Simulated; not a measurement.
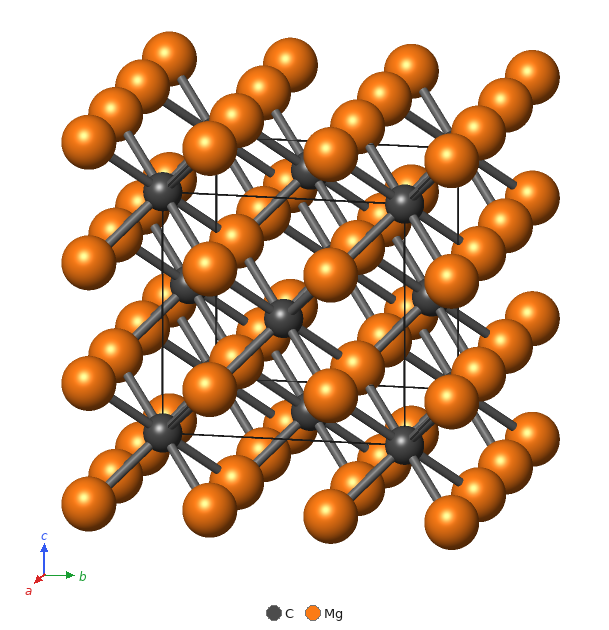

Drawn in the ball-and-stick manner and seen slightly off an axis. The conventional unit cell is drawn as a box. The first bonded neighbours in the surrounding cells are also shown.

Mg₂C, antifluorite, space group Fm-3m (No. 225), a = 5.291 Å, b = 5.291 Å, c = 5.291 Å, α = 90.00°, β = 90.00°, γ = 90.00°. Provenance: a structure type filled with these elements by a generator (whether the compound takes this form wasn't checked). The cell was then strained or its atoms displaced on purpose. The program was used for an electronic-structure calculation on it.

This one geometry was computed with an electronic-structure code (DFT, plane waves, PAW) at three levels of theory: r2SCAN, PBE and HSE06. It was relaxed with r2SCAN and then strained.

Q: Which level gives the highest pressure at this volume, and what does that say about its equilibrium volume?

A: Highest: PBE (10.3 GPa), which points to the largest equilibrium volume. Lowest, with the smallest volume: r2SCAN (8.4 GPa) and HSE06 (7.9 GPa). Levels within 0.5 GPa of each other can't be told apart.

Q: How does the band gap change with the level of theory?

A: PBE: a gap of 0.75 eV, indirect; r2SCAN: a gap of 1.13 eV, indirect; HSE06: a gap of 1.43 eV, indirect.

Q: Collect the results in a table.

A:
| level | cutoff (eV) | k-mesh of the run's cell | gap (eV) | pressure (GPa) |
| --- | --- | --- | --- | --- |
| r2SCAN | 500 | 8×8×8 | 1.13 | 8.4 |
| PBE | 420 | 8×8×8 | 0.75 | 10.3 |
| HSE06 | 420 | 6×6×6 | 1.43 | 7.9 |

Gaps are taken on the k-mesh, the band path or extra points of each run.

Wall times with 3 atoms in the input: PBE single point, 0.65 s; r2SCAN single point, 1.5 s; HSE06 single point, 20 s. They ran on 4 threads (processor not recorded). Each time covers all that its run computed. The program was a development build.
